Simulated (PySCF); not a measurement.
## Single-point calculation, with input and output: HfF₄

HfF₄ (Hf(F)4), computed with RKS PBE0, Hf def2-SVP with ECP60, F def2-SVP; non-relativistic Hamiltonian with a scalar-relativistic core potential; density fitting (PySCF 2.14.0).

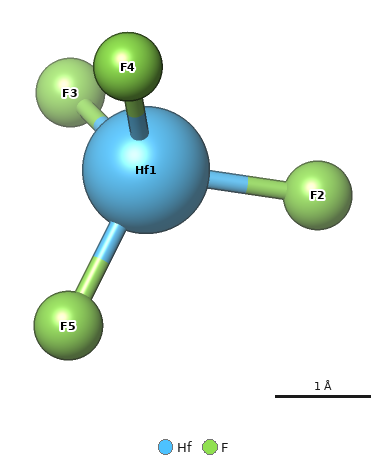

*The structure (ball-and-stick view, seen at a tilt; atoms are numbered from 1 in the order of the input). Sticks mark near contacts.*

Bond lengths as drawn: F–Hf 1.86 Å.

Summary:

```csv
quantity,value
outcome,converged
total energy,−447.020331 hartree
HOMO,−12.07 eV
LUMO,−0.69 eV
dipole moment,0.00 D
hardware,"2 threads of Arm Neoverse V2, 24 GiB of memory available, shared host"
wall time,1.3 s (CPU time 2.5 s)
peak memory,0.37 GiB
```

Input file:
```python
mol = gto.M(atom='''
Hf     0.00000     0.00000     0.00000
F      1.07250     1.07250     1.07250
F     -1.07250    -1.07250     1.07250
F      1.07250    -1.07250    -1.07250
F     -1.07250     1.07250    -1.07250''',
    basis={'Hf': 'def2-SVP', 'F': 'def2-SVP'},
    ecp={'Hf': 'def2-SVP'},
    charge=0, spin=0)
mf = dft.RKS(mol, xc='PBE0')
mf.grids.atom_grid = (50, 194)  # f atoms: at least (60, 302), unpruned
mf = mf.density_fit()  # Hf def2-universal-JKFIT, F def2-universal-JKFIT
mf.conv_tol = 1e-08; mf.max_cycle = 55
mf.kernel(dm0)
```

The script is an equivalent of the set-up of the self-consistent field. The run itself was carried out by a driver, which started from the orbitals of the step before it where there was one and computed the further properties.

Command:
```bash
OMP_NUM_THREADS=2 python <driver script>
```

What the program printed:
```
init E= -458.297917027807
  HOMO = -0.320906259938269  LUMO = -0.0179786435917535  gap/eV = 8.24308
cycle= 1 E= -446.645057336949  delta_E= 11.7  |g|= 1.58  |ddm|= 2.78
  HOMO = -0.631605373747972  LUMO = -0.0331973516444712  gap/eV = 16.28351
cycle= 2 E= -446.261192326034  delta_E= 0.384  |g|= 2.13  |ddm|= 2.07
  HOMO = -0.444594035256836  LUMO = -0.02814954194388  gap/eV = 11.33203
cycle= 3 E= -447.019511268605  delta_E= -0.758  |g|= 0.0639  |ddm|=  1.3
  HOMO = -0.441922472090881  LUMO = -0.0242070105294623  gap/eV = 11.36662
cycle= 4 E= -447.020235478689  delta_E= -0.000724  |g|= 0.0203  |ddm|= 0.082
  HOMO = -0.443462100847423  LUMO = -0.0254262023619146  gap/eV = 11.37534
cycle= 5 E= -447.020331266599  delta_E= -9.58e-05  |g|= 0.000455  |ddm|= 0.0243
  HOMO = -0.443474521486887  LUMO = -0.0254228683523877  gap/eV = 11.37576
cycle= 6 E= -447.020331310297  delta_E= -4.37e-08  |g|= 0.000114  |ddm|= 0.000653
  HOMO = -0.443475979581607  LUMO = -0.0254253920554326  gap/eV = 11.37574
cycle= 7 E= -447.020331311953  delta_E= -1.66e-09  |g|= 2.93e-05  |ddm|= 6.29e-05
  HOMO = -0.443472631122176  LUMO = -0.0254264236030638  gap/eV = 11.37562
Extra cycle  E= -447.020331311689  delta_E= 2.64e-10  |g|= 4.93e-05  |ddm|= 5.56e-05
converged SCF energy = -447.020331311689
```
